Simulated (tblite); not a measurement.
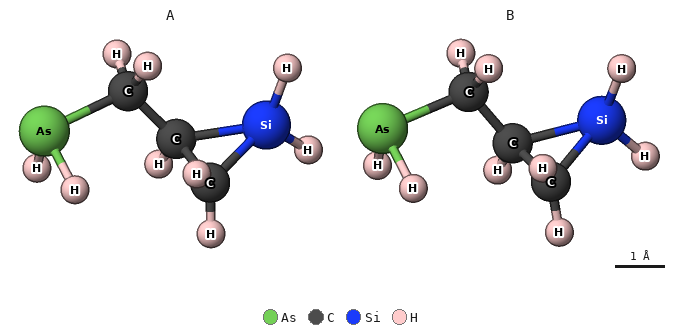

Two geometries of C3H9AsSi, drawn at one scale. One is the start of a relaxation, the other its converged end. Style: ball-and-stick. Shown face on.

Theory: tblite, GFN2-xTB geometry optimisation, gas phase. 

Question: Which one is relaxed?

Answer: Structure A is the relaxed one. The atom that moves furthest after the best rigid fit is an H atom (0.20 Å). Largest moves by element: H 0.20 Å, Si 0.17 Å, C 0.12 Å, As 0.08 Å. Among the contacts that change: As–H 1.566 → 1.504 Å, C–C 1.497 → 1.532 Å, C–H 1.117 → 1.084 Å, H–Si 1.476 → 1.451 Å. Bond angles that change, for instance: C–Si–H 107.9° → 118.7°, H–C–H 120.9° → 111.5°, C–Si–H 109.0° → 117.8°. The energy falls by 9.00 kcal/mol in 59 geometry steps. Cost: 0.5 s on 1 thread of Arm Neoverse N1, on a shared host.
